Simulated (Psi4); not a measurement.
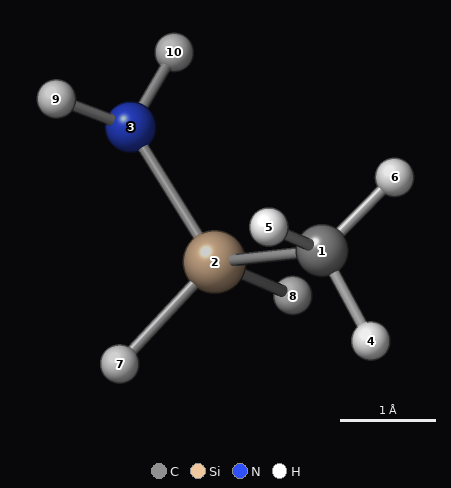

**Figure 1.** The structure (ball-and-stick view, seen at a tilt; atoms are numbered from 1 in the order of the input).

Energy and gradient calculation of CH7NSi

- system: CH7NSi, SMILES C[SiH2]N
- method: HF/aug-cc-pVDZ, RHF (Psi4 1.11)

The geometry comes from this level: PBE0-D4/def2-TZVP.

**The input (calc.py)**
```python
import psi4

psi4.set_memory('1600 MB')
psi4.set_num_threads(1)
psi4.core.set_output_file('run.log', False)

mol = psi4.geometry("""
C     -1.164000     0.523700    -0.550500
Si     0.201300    -0.665200    -0.076700
N      1.478100    -0.020900     0.879700
H     -1.921800     0.016300    -1.155000
H     -0.773200     1.361000    -1.134500
H     -1.657900     0.930900     0.335700
H      0.818500    -1.192400    -1.324900
H     -0.399200    -1.784200     0.700500
H      2.165200     0.593000     0.474400
H      1.336200     0.186700     1.854400
symmetry c1
""")

psi4.set_options(dict(basis='aug-cc-pVDZ', scf_type='df', diis_max_vecs=4))

e, wfn = psi4.gradient("hf", return_wfn=True)
print('gradient / Eh bohr^-1')
print(e.np.round(6))
print(f'energy = {wfn.energy():.10f} Eh')
```

Launch command:
```bash
python calc.py
```

**Log**
```
gradient() will perform analytic gradient computation.

   => Loading Basis Set <=

    Name: AUG-CC-PVDZ
    Role: ORBITAL
    Keyword: BASIS

         ---------------------------------------------------------
                                   SCF
                              RHF Reference
                        1 Threads,   1525 MiB Core
         ---------------------------------------------------------

  ==> Geometry <==

    Molecular point group: c1
    Full point group: C1

    Geometry (in Angstrom), charge = 0, multiplicity = 1:

       Center              X                  Y                   Z               Mass
    ------------   -----------------  -----------------  -----------------  -----------------
         C           -1.359398719321     0.728605231399    -0.604818580382    12.000000000000
         SI           0.005901280679    -0.460294768601    -0.131018580382    27.976926534650
         N            1.282701280679     0.184005231399     0.825381419618    14.003074004430
         H           -2.117198719321     0.221205231399    -1.209318580382     1.007825032230
         H           -0.968598719321     1.565905231399    -1.188818580382     1.007825032230
         H           -1.853298719321     1.135805231399     0.281381419618     1.007825032230
         H            0.623101280679    -0.987494768601    -1.379218580382     1.007825032230
         H           -0.594598719321    -1.579294768601     0.646181419618     1.007825032230
         H            1.969801280679     0.797905231399     0.420081419618     1.007825032230
         H            1.140801280679     0.391605231399     1.800081419618     1.007825032230

  Running in c1 symmetry.

  Rotational constants: A =      0.65016  B =      0.20023  C =      0.17165 [cm^-1]
  Rotational constants: A =  19491.30955  B =   6002.59850  C =   5145.99847 [MHz]
  Nuclear repulsion =  116.432124678707623

  Charge       = 0
  Multiplicity = 1
  Electrons    = 34
  Nalpha       = 17
  Nbeta        = 17

  ==> Algorithm <==

  SCF Algorithm Type is DF.
  DIIS enabled.
  MOM disabled.
  Fractional occupation disabled.
  Guess Type is SAD.
  Energy threshold   = 1.00e-08
  Density threshold  = 1.00e-08
  Integral threshold = 1.00e-12

  ==> Primary Basis <==

  Basis Set: AUG-CC-PVDZ
    Blend: AUG-CC-PVDZ
    Number of shells: 64
    Number of basis functions: 136
    Number of Cartesian functions: 142
    Spherical Harmonics?: true
    Max angular momentum: 2

   => Loading Basis Set <=

    Name: (AUG-CC-PVDZ AUX)
    Role: JKFIT
    Keyword: DF_BASIS_SCF

  ==> Integral Setup <==

  DFHelper Memory: AOs need 0.077 GiB; user supplied 1.118 GiB.
  SCF_SUBTYPE=INCORE selected. In-core MEM_DF algorithm will be used.
  Using in-core AOs.

  ==> MemDFJK: Density-Fitted J/K Matrices <==

    J tasked:                   Yes
    K tasked:                   Yes
    wK tasked:                   No
    Memory [MiB]:              1144
    Algorithm:                 Core
    Schwarz Cutoff:           1E-12
    Mask sparsity (%):       0.0000
    Fitting Condition:        1E-10

   => Auxiliary Basis Set <=

  Basis Set: (AUG-CC-PVDZ AUX)
    Blend: AUG-CC-PVDZ-JKFIT
    Number of shells: 180
    Number of basis functions: 524
    Number of Cartesian functions: 597
    Spherical Harmonics?: true
    Max angular momentum: 3

  Minimum eigenvalue in the overlap matrix is 2.3234290072E-04.
  Reciprocal condition number of the overlap matrix is 1.9829392755E-05.
    Using symmetric orthogonalization.

  ==> Pre-Iterations <==

  SCF Guess: Superposition of Atomic Densities via on-the-fly atomic UHF (no occupation information).

   -------------------------
    Irrep   Nso     Nmo
   -------------------------
     A        136     136
   -------------------------
    Total     136     136
   -------------------------

  ==> Iterations <==

                           Total Energy        Delta E     RMS |[F,P]|

   @DF-RHF iter SAD:  -384.61168191924537   -3.84612e+02   0.00000e+00
   @DF-RHF iter   1:  -385.18121512153289   -5.69533e-01   4.28974e-03 DIIS/ADIIS
   @DF-RHF iter   2:  -385.32204783580897   -1.40833e-01   2.19350e-03 DIIS/ADIIS
   @DF-RHF iter   3:  -385.36365718123017   -4.16093e-02   3.21822e-04 DIIS/ADIIS
   @DF-RHF iter   4:  -385.36542228797589   -1.76511e-03   1.11665e-04 DIIS/ADIIS
   @DF-RHF iter   5:  -385.36558470613926   -1.62418e-04   1.97351e-05 DIIS
   @DF-RHF iter   6:  -385.36559310609698   -8.39996e-06   4.63142e-06 DIIS
   @DF-RHF iter   7:  -385.36559374251453   -6.36418e-07   1.16819e-06 DIIS
   @DF-RHF iter   8:  -385.36559377418462   -3.16701e-08   3.67556e-07 DIIS
   @DF-RHF iter   9:  -385.36559377715463   -2.97001e-09   1.79459e-07 DIIS
   @DF-RHF iter  10:  -385.36559377789717   -7.42546e-10   6.88736e-08 DIIS
   @DF-RHF iter  11:  -385.36559377801450   -1.17325e-10   1.96822e-08 DIIS
   @DF-RHF iter  12:  -385.36559377802490   -1.04023e-11   6.43335e-09 DIIS
  Energy and wave function converged.

  ==> Post-Iterations <==

    Orbital Energies [Eh]
    ---------------------

    Doubly Occupied:

       1A    -68.783280     2A    -15.538333     3A    -11.206290
       4A     -6.128092     5A     -4.235106     6A     -4.234607
       7A     -4.233957     8A     -1.133960     9A     -0.941626
      10A     -0.700546    11A     -0.655741    12A     -0.562761
      13A     -0.555561    14A     -0.526897    15A     -0.470378
      16A     -0.455855    17A     -0.388049

    Virtual:

      18A      0.032537    19A      0.048486    20A      0.050625
      21A      0.053684    22A      0.072437    23A      0.074280
      24A      0.081726    25A      0.088731    26A      0.090295
      27A      0.121741    28A      0.142873    29A      0.161563
      30A      0.164961    31A      0.168789    32A      0.183273
      33A      0.189996    34A      0.204858    35A      0.206872
      36A      0.212990    37A      0.235958    38A      0.247457
      39A      0.254195    40A      0.267777    41A      0.280020
      42A      0.290681    43A      0.339166    44A      0.358404
      45A      0.364378    46A      0.366362    47A      0.399858
      48A      0.413963    49A      0.438904    50A      0.443525
      51A      0.447601    52A      0.450668    53A      0.467218
      54A      0.485576    55A      0.494031    56A      0.497058
      57A      0.515265    58A      0.521188    59A      0.533482
      60A      0.545239    61A      0.547914    62A      0.561277
      63A      0.566500    64A      0.589184    65A      0.596036
      66A      0.603372    67A      0.626722    68A      0.644921
      69A      0.653032    70A      0.677173    71A      0.678878
      72A      0.698641    73A      0.719233    74A      0.724419
      75A      0.725659    76A      0.750610    77A      0.772235
      78A      0.786304    79A      0.822147    80A      0.885512
      81A      0.885929    82A      0.914824    83A      0.940310
      84A      0.962536    85A      1.017373    86A      1.027450
      87A      1.068052    88A      1.072362    89A      1.122021
      90A      1.146533    91A      1.170653    92A      1.175337
      93A      1.240398    94A      1.321712    95A      1.372135
      96A      1.382520    97A      1.430694    98A      1.450328
      99A      1.466587   100A      1.519553   101A      1.586783
     102A      1.786675   103A      1.821413   104A      1.899658
     105A      1.906947   106A      1.932896   107A      1.991229
     108A      2.017154   109A      2.031104   110A      2.070941
     111A      2.089398   112A      2.111370   113A      2.122649
     114A      2.144554   115A      2.188001   116A      2.207401
     117A      2.229811   118A      2.231532   119A      2.283402
     120A      2.330036   121A      2.360938   122A      2.402219
     123A      2.424981   124A      2.480129   125A      2.498248
     126A      2.557483   127A      2.566324   128A      2.600208
     129A      2.784832   130A      2.796274   131A      2.850544
     132A      2.929538   133A      2.988311   134A      3.009850
     135A      3.329776   136A      3.533344

    Final Occupation by Irrep:
              A
    DOCC [    17 ]
    NA   [    17 ]
    NB   [    17 ]

  @DF-RHF Final Energy:  -385.36559377802490

   => Energetics <=

    Nuclear Repulsion Energy =            116.4321246787076234
    One-Electron Energy =                -762.0933613238012185
    Two-Electron Energy =                 260.2956428670686932
    Total Energy =                       -385.3655937780249019

Computation Completed

Properties will be evaluated at   0.000000,   0.000000,   0.000000 [a0]

Properties computed using the SCF density matrix

 Multipole Moments:

 ------------------------------------------------------------------------------------
     Multipole            Electronic (a.u.)      Nuclear  (a.u.)        Total (a.u.)
 ------------------------------------------------------------------------------------

 L = 1.  Multiply by 2.5417464519 to convert [e a0] to [Debye]
 Dipole X            :          1.6678042           -1.6910336           -0.0232294
 Dipole Y            :         -0.8905309            1.4384177            0.5478868
 Dipole Z            :          0.7423086           -0.5955127            0.1467959
 Magnitude           :                                                    0.5676870

 ------------------------------------------------------------------------------------

	total time  =          1 seconds =       0.02 minutes

         ------------------------------------------------------------
                                   SCF GRAD
         ------------------------------------------------------------

  ==> Geometry <==

    Molecular point group: c1
    Full point group: C1

    Geometry (in Angstrom), charge = 0, multiplicity = 1:

       Center              X                  Y                   Z               Mass
    ------------   -----------------  -----------------  -----------------  -----------------
         C           -1.359398719321     0.728605231399    -0.604818580382    12.000000000000
         SI           0.005901280679    -0.460294768601    -0.131018580382    27.976926534650
         N            1.282701280679     0.184005231399     0.825381419618    14.003074004430
         H           -2.117198719321     0.221205231399    -1.209318580382     1.007825032230
         H           -0.968598719321     1.565905231399    -1.188818580382     1.007825032230
         H           -1.853298719321     1.135805231399     0.281381419618     1.007825032230
         H            0.623101280679    -0.987494768601    -1.379218580382     1.007825032230
         H           -0.594598719321    -1.579294768601     0.646181419618     1.007825032230
         H            1.969801280679     0.797905231399     0.420081419618     1.007825032230
         H            1.140801280679     0.391605231399     1.800081419618     1.007825032230

  Nuclear repulsion =  116.432124678707623

  ==> Basis Set <==

  Basis Set: AUG-CC-PVDZ
    Blend: AUG-CC-PVDZ
    Number of shells: 64
    Number of basis functions: 136
    Number of Cartesian functions: 142
    Spherical Harmonics?: true
    Max angular momentum: 2

  ==> DFJKGrad: Density-Fitted SCF Gradients <==

    Gradient:                    1
    J tasked:                  Yes
    K tasked:                  Yes
    wK tasked:                  No
    Integrals threads:           1
    Memory [MiB]:             1144
    Schwarz Cutoff:          1E-12
    Fitting Condition:       1E-10

   => Auxiliary Basis Set <=

  Basis Set: (AUG-CC-PVDZ AUX)
    Blend: AUG-CC-PVDZ-JKFIT
    Number of shells: 180
    Number of basis functions: 524
    Number of Cartesian functions: 597
    Spherical Harmonics?: true
    Max angular momentum: 3

  -Total Gradient:
     Atom            X                  Y                   Z
    ------   -----------------  -----------------  -----------------
       1        0.005220077817    -0.004448901654     0.001756602579
       2        0.004870327658     0.009906901710     0.005837400529
       3       -0.013746555602    -0.010553320528    -0.011378524881
       4       -0.000444551050    -0.000436251947    -0.000397479519
       5        0.000445459650     0.000019723318    -0.000243104025
       6       -0.000016521720    -0.000163087862     0.000537103022
       7       -0.000128595780     0.000253710737     0.000478912407
       8        0.000279121535     0.000452962296    -0.000185735993
       9        0.005073245519     0.004108692638    -0.003722092912
      10       -0.001552008027     0.000859571288     0.007316918793

	total time  =          1 seconds =       0.02 minutes
```

**Standard output**
```
gradient / Eh bohr^-1
[[ 5.2200e-03 -4.4490e-03  1.7570e-03]
 [ 4.8700e-03  9.9070e-03  5.8370e-03]
 [-1.3747e-02 -1.0553e-02 -1.1379e-02]
 [-4.4500e-04 -4.3600e-04 -3.9700e-04]
 [ 4.4500e-04  2.0000e-05 -2.4300e-04]
 [-1.7000e-05 -1.6300e-04  5.3700e-04]
 [-1.2900e-04  2.5400e-04  4.7900e-04]
 [ 2.7900e-04  4.5300e-04 -1.8600e-04]
 [ 5.0730e-03  4.1090e-03 -3.7220e-03]
 [-1.5520e-03  8.6000e-04  7.3170e-03]]
energy = -385.3655937780 Eh
```

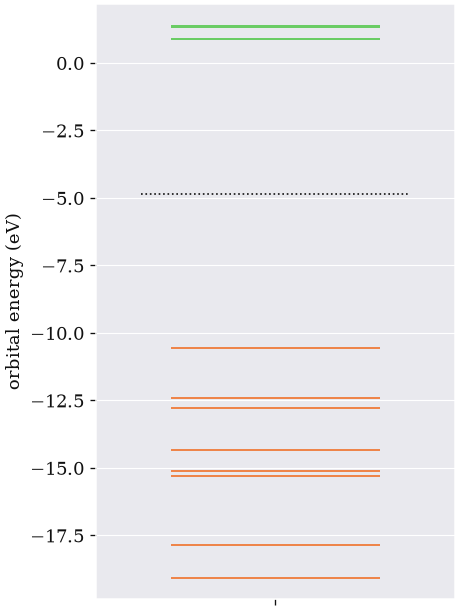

**Figure 2.** Orbital energies near the frontier; the dotted line parts filled from empty levels, and levels within 0.02 eV of each other stand side by side. Highest filled −10.56 eV, lowest empty 0.89 eV, 11.45 eV apart.

**Summary**

- outcome: converged
- total energy: −385.365594 hartree
- basis functions: 136
- largest force: 1.066 eV/Å
- HOMO: −10.56 eV
- LUMO: 0.89 eV
- dipole moment: 1.44 D
- hardware: 1 thread of AMD EPYC (Zen 5), 16 GiB of memory available, shared host
- wall time: 2.6 s
- peak memory: 0.32 GiB
